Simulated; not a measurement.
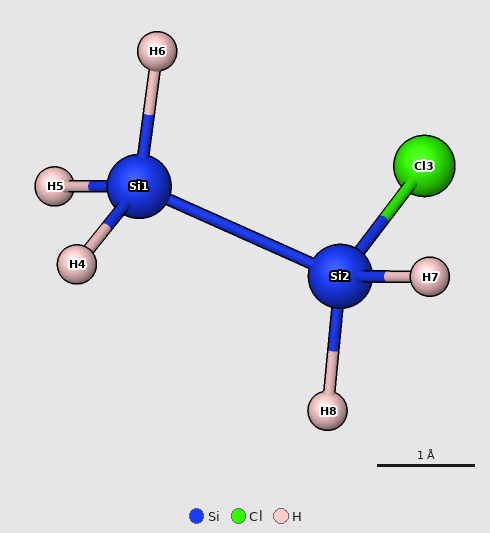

Fig. 1: The starting structure (ball-and-stick view, seen at a tilt; atoms are numbered from 1 in the order of the input). Bond lengths as drawn: Cl–Si 2.06 Å, H–Si 1.48 to 1.49 Å and Si–Si 2.34 Å.

# Geometry relaxation, with input and output: Si2H5Cl (charge +1)

The run: geometry relaxation of Si2H5Cl, charge +1, multiplicity 2. Method and program: B3LYP/def2-SVP, UKS.

The geometry comes from this level: PBE0-D4/def2-TZVP. Figures and captions count atoms from 1; the log counts them from 0 in places.

### Output
```
The last accepted step is kept in runs//last_step.txt (removed where the run ends without a failure and the disk answers)
Functional definition: B3LYP
  name "B3LYP"
  parameter a0 = 0.2
  parameter ax = 0.72
  parameter ac = 0.81
  exchange = (1 - a0 - ax)*slater_x + ax*b88_x + a0*exact_x
  correlation = (1 - ac)*vwn_rpa_c + ac*lyp_c
797 factors; integrals over basis functions are off by at most 2.2e-4 eV
mean field evaluation 1: about -28341.7762 eV, gradient 1.3e1 eV
mean field evaluation 2: about -28340.6152 eV, gradient 1.9e1 eV
mean field evaluation 4: about -28342.7805 eV, gradient 6.5e-1 eV
mean field evaluation 8: about -28342.7810 eV, gradient 1.5e-2 eV
mean field evaluation 16: about -28342.7810 eV, gradient 2.5e-5 eV
mean field -28342.78096773 eV, -1041.5779891373 hartree, gradient 2.5e-5 eV, S^2 0.753510; 2 other end points of the search recorded, 0 dependent functions left out
the calculation of the forces begins
reference -28342.78120654 eV, -1041.5779979131 hartree; 25, 24 occupied and 54, 55 virtual orbitals, 797 factors
relax step   1: F+E_penalty+E_count = -28342.78096773 eV  Δ(F+E_penalty+E_count) = +0.000e0 eV  max|allowed force component| = 2.458e0 eV/Å  Δτ_max = 0.0000 Å  (45 SCF iters, accepted)
these checks for a lower state are left out or cut short: starts, cluster_reference, orbital_swaps, neighbouring_geometries, increment
797 factors; integrals over basis functions are off by at most 2.7e-4 eV
mean field -28343.31551637 eV, -1041.5976334372 hartree, gradient 6.5e-5 eV, S^2 0.752481; 0 other end points of the search recorded, 0 dependent functions left out
the calculation of the forces begins
reference -28343.31575339 eV, -1041.5976421477 hartree; 25, 24 occupied and 54, 55 virtual orbitals, 797 factors
relax step   2: F+E_penalty+E_count = -28343.31551637 eV  Δ(F+E_penalty+E_count) = -5.345e-1 eV  max|allowed force component| = 9.252e-1 eV/Å  Δτ_max = 0.1958 Å  (29 SCF iters, accepted)
these checks for a lower state are left out or cut short: starts, cluster_reference, orbital_swaps, neighbouring_geometries, increment
797 factors; integrals over basis functions are off by at most 2.3e-4 eV
mean field evaluation 32: about -28343.1980 eV, gradient 6.9e-1 eV
mean field -28343.20636939 eV, -1041.5936223598 hartree, gradient 4.9e-5 eV, S^2 0.751820; 0 other end points of the search recorded, 0 dependent functions left out
the calculation of the forces begins
reference -28343.20660993 eV, -1041.5936311993 hartree; 25, 24 occupied and 54, 55 virtual orbitals, 797 factors
relax step   3: F+E_penalty+E_count = -28343.20636939 eV  Δ(F+E_penalty+E_count) = +1.091e-1 eV  max|allowed force component| = 2.978e0 eV/Å  Δτ_max = 0.1999 Å  (29 SCF iters, rejected (line search))
these checks for a lower state are left out or cut short: starts, cluster_reference, orbital_swaps, neighbouring_geometries, increment
797 factors; integrals over basis functions are off by at most 2.8e-4 eV
mean field -28343.42536952 eV, -1041.6016704661 hartree, gradient 9.7e-6 eV, S^2 0.751977; 0 other end points of the search recorded, 0 dependent functions left out
the calculation of the forces begins
reference -28343.42560765 eV, -1041.6016792171 hartree; 25, 24 occupied and 54, 55 virtual orbitals, 797 factors
relax step   4: F+E_penalty+E_count = -28343.42536952 eV  Δ(F+E_penalty+E_count) = -1.099e-1 eV  max|allowed force component| = 1.920e-1 eV/Å  Δτ_max = 0.0996 Å  (29 SCF iters, accepted)
these checks for a lower state are left out or cut short: starts, cluster_reference, orbital_swaps, neighbouring_geometries, increment
797 factors; integrals over basis functions are off by at most 2.7e-4 eV
mean field -28343.42960428 eV, -1041.6018260906 hartree, gradient 3.8e-5 eV, S^2 0.751918; 0 other end points of the search recorded, 0 dependent functions left out
the calculation of the forces begins
reference -28343.42984276 eV, -1041.6018348547 hartree; 25, 24 occupied and 54, 55 virtual orbitals, 797 factors
relax step   5: F+E_penalty+E_count = -28343.42960428 eV  Δ(F+E_penalty+E_count) = -4.235e-3 eV  max|allowed force component| = 4.663e-2 eV/Å  Δτ_max = 0.0146 Å  (26 SCF iters, accepted)
these checks for a lower state are left out or cut short: starts, cluster_reference, orbital_swaps, neighbouring_geometries, increment
797 factors; integrals over basis functions are off by at most 2.7e-4 eV
mean field -28343.42981139 eV, -1041.6018337017 hartree, gradient 7.0e-6 eV, S^2 0.751908; 0 other end points of the search recorded, 0 dependent functions left out
the calculation of the forces begins
reference -28343.43005001 eV, -1041.6018424709 hartree; 25, 24 occupied and 54, 55 virtual orbitals, 797 factors
relax step   6: F+E_penalty+E_count = -28343.42981139 eV  Δ(F+E_penalty+E_count) = -2.071e-4 eV  max|allowed force component| = 6.012e-3 eV/Å  Δτ_max = 0.0123 Å  (25 SCF iters, accepted)
797 factors; integrals over basis functions are off by at most 2.7e-4 eV
mean field evaluation 64: about -28343.4298 eV, gradient 1.5e-2 eV
```

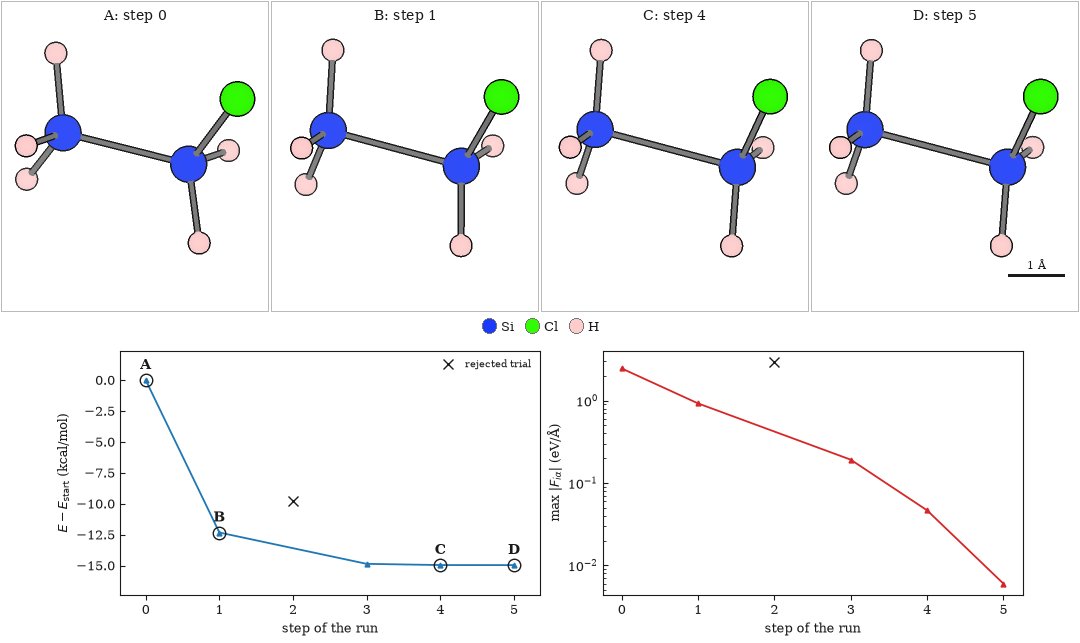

Fig. 2: Frames of the relaxation (ball-and-stick view, seen at a tilt) above the curves, on which the letters mark them (the first geometry is step 0 here and step 1 in the log).

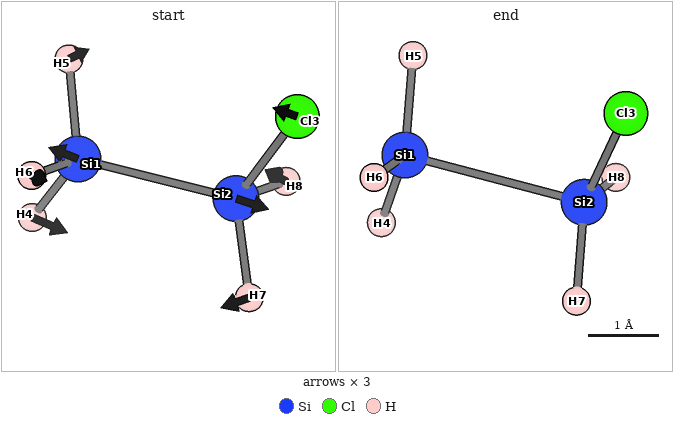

Fig. 3: Before (left) and after (right) the relaxation, at one scale (ball-and-stick view, seen at a tilt). The black arrows give the displacements, magnified 3 times. H4 moves most after the best rigid fit: 0.19 Å. Largest moves by element: H 0.19 Å, Si 0.17 Å, Cl 0.13 Å. Among the contacts that change: Si1–Si2 2.338 → 2.658 Å, Si2–Cl3 2.065 → 2.026 Å, Si2–H7 1.485 → 1.480 Å, Si1–H4 1.488 → 1.484 Å. Among the angles that change: Si2–Si1–H4 109.6° → 95.3°, H7–Si2–H8 108.8° → 120.7°, Si1–Si2–H7 111.9° → 100.7°. After 5 geometry steps the energy has fallen by 15.0 kcal/mol. Largest force component: 2.5 eV/Å at the start, 0.006 eV/Å at the end. The line search rejected the trial step at point 2 (counted from 0) and went back. (Atoms are counted from 1 in the order of the input.)

```
mean field -28343.42981139 eV, -1041.6018337017 hartree, gradient 7.0e-6 eV, S^2 0.751908; 1 other end points of the search recorded, 0 dependent functions left out
the calculation of the forces begins
reference -28343.43005001 eV, -1041.6018424709 hartree; 25, 24 occupied and 54, 55 virtual orbitals, 797 factors
Total energy: -28343.43005001 eV, -1041.6018424709 hartree
Atom 0 at    -0.767354     1.018910    -0.431531 Å, force    -0.004681    -0.006012    -0.000917 eV/Å
Atom 1 at     0.650177    -1.081085     0.373212 Å, force     0.003236     0.005384     0.000352 eV/Å
Atom 2 at     2.375887    -0.144194     0.872273 Å, force    -0.005704    -0.004040    -0.001524 eV/Å
Atom 3 at    -1.985907     0.241186    -0.765652 Å, force    -0.000900     0.001330    -0.000578 eV/Å
Atom 4 at     0.067258     1.495696    -1.555667 Å, force     0.002517     0.004241    -0.001576 eV/Å
Atom 5 at    -0.790487     1.823680     0.809181 Å, force     0.001233     0.004547     0.001797 eV/Å
Atom 6 at    -0.164864    -1.540883     1.519812 Å, force     0.002194    -0.002660     0.001323 eV/Å
Atom 7 at     0.707390    -1.870411    -0.877428 Å, force     0.002106    -0.002788     0.001123 eV/Å
Dipole moment:    -0.701349    -0.028214    -0.251317 e Å
```

### Trajectory as extended XYZ (Å, eV, eV/Å), 6 frames, from step=1 to step=6
```
8
Properties=species:S:1:pos:R:3:forces:R:3 step=1 energy=-28342.78097
Si   -0.7065    0.8818   -0.3903   -1.4424   2.4583  -0.8641
Si    0.5734   -0.9388    0.3259    1.3152  -2.1656   0.7760
Cl    2.4316   -0.2529    0.9080   -0.2502   0.2591  -0.1266
H    -2.0530    0.4101   -0.8130    0.1133  -0.6394   0.1303
H    -0.0343    1.5407   -1.5400    0.4001  -0.3338   0.0038
H    -0.8545    1.8557    0.7221    0.2814  -0.2891   0.3298
H    -0.0418   -1.6228    1.4914   -0.3293   0.4008   0.2068
H     0.7772   -1.9309   -0.7599   -0.0881   0.3096  -0.4560
8
Properties=species:S:1:pos:R:3:forces:R:3 step=2 energy=-28343.31552
Si   -0.7354    0.9699   -0.4131   -0.6172   0.7027  -0.3210
Si    0.5781   -1.0027    0.3363    0.9252  -0.8795   0.4578
Cl    2.3817   -0.1568    0.8766   -0.5212  -0.0836  -0.1783
H    -2.0091    0.2240   -0.7712    0.4958   0.1937   0.1526
H     0.0877    1.4769   -1.5608   -0.1809  -0.1374   0.2826
H    -0.7792    1.8096    0.8298    0.0264  -0.2173  -0.2892
H    -0.1579   -1.5226    1.5382    0.0356   0.1735  -0.3260
H     0.7261   -1.8554   -0.8915   -0.1636   0.2479   0.2215
8
Properties=species:S:1:pos:R:3:forces:R:3 step=3 energy=-28343.20637 accepted=F
Si   -0.7254    1.0275   -0.4175   -0.0711  -0.3065   0.0164
Si    0.7190   -1.1271    0.4046   -2.9784  -1.1340  -0.9279
Cl    2.2729   -0.0816    0.8264    2.4583   1.2258   0.7261
H    -1.8909    0.1648   -0.7204   -0.1059   0.0703  -0.0483
H     0.0779    1.5170   -1.5519    0.0470   0.0451  -0.0681
H    -0.7779    1.8447    0.8077   -0.0027   0.0639   0.0692
H    -0.2238   -1.5382    1.4852    0.3762  -0.0009  -0.0203
H     0.6404   -1.8642   -0.8900    0.2767   0.0363   0.2530
8
Properties=species:S:1:pos:R:3:forces:R:3 step=4 energy=-28343.42537
Si   -0.7535    1.0121   -0.4255   -0.1179   0.1048  -0.0573
Si    0.6397   -1.0740    0.3685    0.1511  -0.1167   0.0711
Cl    2.3765   -0.1342    0.8714   -0.1920  -0.0920  -0.0573
H    -1.9771    0.2337   -0.7611    0.0680   0.0156   0.0224
H     0.0648    1.5058   -1.5572    0.0009  -0.0323   0.0305
H    -0.7922    1.8343    0.8059    0.0171  -0.0387  -0.0140
H    -0.1694   -1.5530    1.5205    0.0669   0.0683  -0.0812
H     0.7033   -1.8819   -0.8783    0.0060   0.0909   0.0859
8
Properties=species:S:1:pos:R:3:forces:R:3 step=5 energy=-28343.42960
Si   -0.7634    1.0215   -0.4304   -0.0015  -0.0074   0.0005
Si    0.6464   -1.0825    0.3721   -0.0347  -0.0274  -0.0089
Cl    2.3672   -0.1397    0.8688    0.0466   0.0197   0.0142
H    -1.9766    0.2347   -0.7611   -0.0160   0.0014  -0.0061
H     0.0669    1.5019   -1.5558    0.0054   0.0006  -0.0069
H    -0.7901    1.8301    0.8073   -0.0002   0.0025   0.0085
H    -0.1650   -1.5472    1.5194    0.0001   0.0054  -0.0002
H     0.7066   -1.8759   -0.8760    0.0003   0.0051  -0.0010
8
Properties=species:S:1:pos:R:3:forces:R:3 step=6 energy=-28343.42981
Si   -0.7674    1.0189   -0.4315   -0.0047  -0.0060  -0.0009
Si    0.6502   -1.0811    0.3732    0.0032   0.0054   0.0004
Cl    2.3759   -0.1442    0.8723   -0.0057  -0.0040  -0.0015
H    -1.9859    0.2412   -0.7657   -0.0009   0.0013  -0.0006
H     0.0673    1.4957   -1.5557    0.0025   0.0042  -0.0016
H    -0.7905    1.8237    0.8092    0.0012   0.0045   0.0018
H    -0.1649   -1.5409    1.5198    0.0022  -0.0027   0.0013
H     0.7074   -1.8704   -0.8774    0.0021  -0.0028   0.0011
```

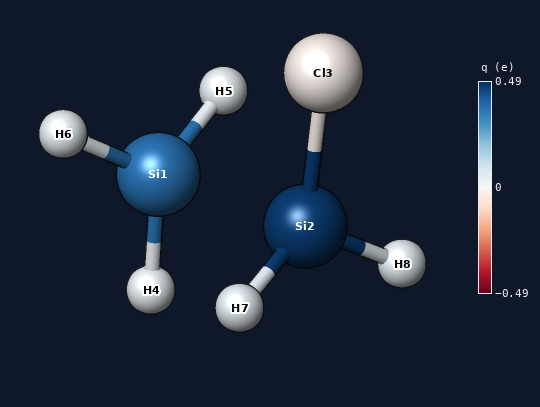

Fig. 4: Mulliken charges, as the colour of each atom (ball-and-stick view, seen at a tilt; atoms are numbered from 1 in the order of the input). By element: Si +0.36 to +0.47, Cl −0.02 and H +0.03 to +0.05 e.

This output came from the following input.

### The input
```yaml
crystal:
  periodic: [false, false, false]
  atoms:
    - {symbol: Si, position_ang: [-0.706500, 0.881800, -0.390300]}
    - {symbol: Si, position_ang: [0.573400, -0.938800, 0.325900]}
    - {symbol: Cl, position_ang: [2.431600, -0.252900, 0.908000]}
    - {symbol: H, position_ang: [-2.053000, 0.410100, -0.813000]}
    - {symbol: H, position_ang: [-0.034300, 1.540700, -1.540000]}
    - {symbol: H, position_ang: [-0.854500, 1.855700, 0.722100]}
    - {symbol: H, position_ang: [-0.041800, -1.622800, 1.491400]}
    - {symbol: H, position_ang: [0.777200, -1.930900, -0.759900]}
basis:
  gaussian: {orbitals: def2-SVP}
hamiltonian: {xc: {name: B3LYP}}
total_charge: 1
magnetization: {spin_polarized: true, initial_magnetization: 1}
relax: {}
```

Launched with:
```bash
dft run input.yaml --threads 1 --pin off --max-ram 3480MiB --events-out events.jsonl --progress --plain --runs-dir runs
```

### Summary

```json
{"quantity": "outcome", "value": "converged"}
{"quantity": "total energy", "value": "−1041.601842 hartree"}
{"quantity": "basis functions", "value": "79"}
{"quantity": "largest force", "value": "0.008 eV/Å"}
{"quantity": "⟨S²⟩", "value": "0.752"}
{"quantity": "SCF solution under orbital rotations", "value": "stable"}
{"quantity": "hardware", "value": "1 thread of Arm Neoverse V2, 24 GiB of memory available, shared host"}
{"quantity": "wall time", "value": "28 s"}
{"quantity": "peak memory", "value": "0.21 GiB"}
```
